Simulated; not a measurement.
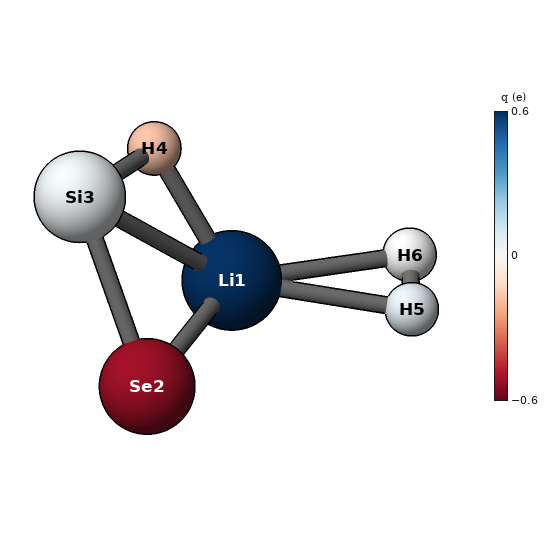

Atoms are coloured by their Mulliken charges. The geometry was computed by an optimisation with PBE0-D4/def2-TZVP. No frequency run is at hand to confirm it as a minimum. Method: RKS PBE0-D4/def2-TZVP.

Give the Mulliken charges atom by atom.

```
atom  value (e)
 Li1       0.59
 Se2      −0.51
 Si3       0.03
  H4      −0.18
  H5       0.06
  H6       0.00
```

Mulliken values depend strongly on the basis set and can even reverse the polarity of a bond.

The PBE0-D4/def2-TZVP run behind this (6 atoms in its input) took 25 s of wall time on 2 threads of Arm Neoverse V1. The host was shared with other jobs. The program was a development build.
